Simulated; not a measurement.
# C5H10O (tetrahydropyran) at HF/STO-3G

Aim: the electronic atomisation energy of C5H10O (tetrahydropyran) at HF/STO-3G, from 4 runs. 

The calculation is run with an electronic-structure code.

34 further runs of the same task are left out: 34 set aside as unsound or not needed.

## (1) The molecule

C5H10O: 16 atoms, total charge 0, spin state singlet. As SMILES, `C1CCOCC1`. The coordinates come from a PBE0-D4/def2-TZVP relaxation. The six-membered ring is boat-like, not the chair, which as a rule lies lower.

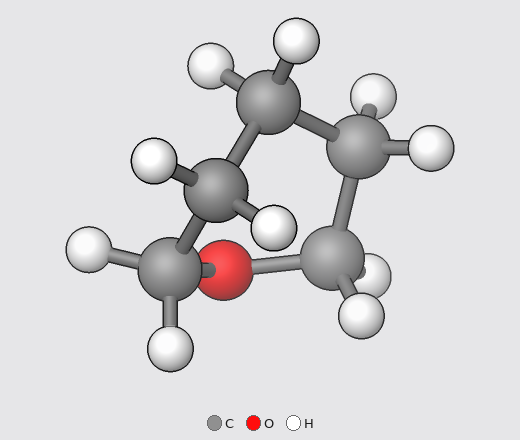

Viewed from a chosen angle; carbon grey, oxygen red, hydrogen white.

## (2) The energy at HF/STO-3G

Contents of run.yaml:

```yaml
basis:
  gaussian:
    orbitals: STO-3G
crystal:
  periodic: [false, false, false]
  atoms:
    - {symbol: C, position_ang: [-0.368040, 0.094410, 1.205630]}
    - {symbol: C, position_ang: [1.063010, -0.075870, 0.721210]}
    - {symbol: C, position_ang: [1.079210, -1.014780, -0.487710]}
    - {symbol: O, position_ang: [-0.143140, -1.002440, -1.199300]}
    - {symbol: C, position_ang: [-0.693320, 0.292580, -1.269450]}
    - {symbol: C, position_ang: [-1.208420, 0.739830, 0.100720]}
    - {symbol: H, position_ang: [-0.405940, 0.691790, 2.119350]}
    - {symbol: H, position_ang: [-0.779300, -0.888610, 1.453000]}
    - {symbol: H, position_ang: [1.472290, 0.903560, 0.451740]}
    - {symbol: H, position_ang: [1.708990, -0.477900, 1.505570]}
    - {symbol: H, position_ang: [1.218970, -2.050130, -0.166680]}
    - {symbol: H, position_ang: [1.907320, -0.757910, -1.165140]}
    - {symbol: H, position_ang: [0.060340, 0.998310, -1.650600]}
    - {symbol: H, position_ang: [-1.497970, 0.250780, -2.005510]}
    - {symbol: H, position_ang: [-2.259240, 0.464940, 0.220880]}
    - {symbol: H, position_ang: [-1.154750, 1.831440, 0.166280]}
hamiltonian:
  xc: hf
accuracy: high
output: {orbitals: {seedname: orbitals}}
```

Started as:

```bash
$ dft run run.yaml --threads 1 --pin off --max-ram 3480MiB --events-out events.jsonl --progress --plain --runs-dir runs
```

Standard output:

```text
Warning: RAYON_NUM_THREADS=1 ignored (pool sized by the plan → 1); use --threads N
Functional definition: HF
  name "HF"
  exchange = exact_x
  correlation = 0
944 factors; integrals over basis functions are off by at most 1.9e-9 eV
mean field evaluation 1: about -7255.2969 eV, gradient 2.5e1 eV
mean field evaluation 2: about -7255.7705 eV, gradient 2.5e1 eV
mean field evaluation 4: about -7257.9311 eV, gradient 1.6e0 eV
mean field evaluation 8: about -7257.9409 eV, gradient 9.4e-6 eV
mean field -7257.94088398 eV, -266.7244078774 hartree, gradient 2.4e-8 eV, S^2 0.000000; 0 other end points of the search recorded, 0 dependent functions left out
reference -7257.94088398 eV, -266.7244078774 hartree; 24, 24 occupied and 16, 16 virtual orbitals, 944 factors
Total energy: -7257.94088398 eV, -266.7244078774 hartree
```

It took 0.79 s on 1 thread of Arm Neoverse V1, shared host; peak memory 0.091 GiB.

## (3) The C atom at the same level

Contents of input.yaml:

```yaml
crystal:
  periodic: [false, false, false]
  atoms:
    - {symbol: C, position_ang: [0.000000, 0.000000, 0.000000]}
basis:
  gaussian:
    orbitals: STO-3G
accuracy: high
magnetization:
  spin_polarized: true
  initial_magnetization: 2
hamiltonian:
  xc: hf
```

Started as:

```bash
$ dft run input.yaml --threads 1 --pin off --max-ram 3480MiB --events-out events.jsonl --progress --plain --runs-dir runs
```

Standard output:

```text
Warning: RAYON_NUM_THREADS=1 ignored (pool sized by the plan → 1); use --threads N
Functional definition: HF
  name "HF"
  exchange = exact_x
  correlation = 0
15 factors; integrals over basis functions are off by at most 9.8e-10 eV
mean field evaluation 1: about -1012.2198 eV, gradient 0.0e0 eV
mean field evaluation 2: about -1012.2198 eV, gradient 0.0e0 eV
mean field -1012.21982732 eV, -37.1983925466 hartree, gradient 0.0e0 eV, S^2 2.000000; 2 other end points of the search recorded, 0 dependent functions left out
reference -1012.21982732 eV, -37.1983925466 hartree; 4, 2 occupied and 1, 3 virtual orbitals, 15 factors
Total energy: -1012.21982732 eV, -37.1983925466 hartree
```

Run time: 0.04 s. Hardware: 1 thread of Arm Neoverse V1, shared host.

## (4) The H atom at the same level

Contents of job.yaml:

```yaml
crystal:
  periodic: [false, false, false]
  atoms:
    - {symbol: H, position_ang: [0.000000, 0.000000, 0.000000]}
basis:
  gaussian:
    orbitals: STO-3G
hamiltonian:
  xc: hf
accuracy: high
magnetization:
  spin_polarized: true
  initial_magnetization: 1
```

Run the same way, it converges to -0.46658 Eh (log not shown).

## (5) The O atom at the same level

Contents of molecule.yaml:

```yaml
basis:
  gaussian: {orbitals: STO-3G}
crystal:
  periodic: [false, false, false]
  atoms:
    - {symbol: O, position_ang: [0.000000, 0.000000, 0.000000]}
magnetization: {spin_polarized: true, initial_magnetization: 2}
hamiltonian: {xc: hf}
accuracy: high
```

Started as:

```bash
$ dft run molecule.yaml --threads 1 --pin off --max-ram 3480MiB --events-out events.jsonl --progress --plain --runs-dir runs
```

Standard output:

```text
Warning: RAYON_NUM_THREADS=1 ignored (pool sized by the plan → 1); use --threads N
Functional definition: HF
  name "HF"
  exchange = exact_x
  correlation = 0
15 factors; integrals over basis functions are off by at most 1.1e-9 eV
mean field evaluation 1: about -2008.3132 eV, gradient 1.7e-14 eV
mean field evaluation 2: about -2008.3132 eV, gradient 0.0e0 eV
mean field -2008.31323932 eV, -73.8041502613 hartree, gradient 0.0e0 eV, S^2 2.000000; 2 other end points of the search recorded, 0 dependent functions left out
reference -2008.31323932 eV, -73.8041502613 hartree; 5, 3 occupied and 0, 2 virtual orbitals, 15 factors
Total energy: -2008.31323932 eV, -73.8041502613 hartree
```

Run time: 0.04 s. Hardware: 1 thread of Arm Neoverse V1, shared host.

## (6) What came out

At HF/STO-3G:

| quantity | value |
| --- | --- |
| molecule: total energy | -266.72441 Eh |
| molecule: HOMO energy | -8.59 eV |
| molecule: LUMO energy | 14.76 eV |
| molecule: HOMO–LUMO gap | 23.34 eV |
| C atom: total energy | -37.19839 Eh |
| C atom: ⟨S²⟩ | 2.000 |
| H atom: total energy | -0.46658 Eh |
| H atom: ⟨S²⟩ | 0.750 |
| O atom: total energy | -73.80415 Eh |
| O atom: ⟨S²⟩ | 2.000 |
| electronic atomisation energy | 61.565 eV |

What this shows: Taking the molecule apart into free atoms costs 61.57 eV (5940 kJ/mol), before zero-point energy and without spin-orbit coupling. Hartree–Fock lacks the correlation of the bonding pairs, which as a rule makes this value much too low; in minimal bases other errors can mask that. In a minimal basis such a difference can be off by several eV, whatever the method.
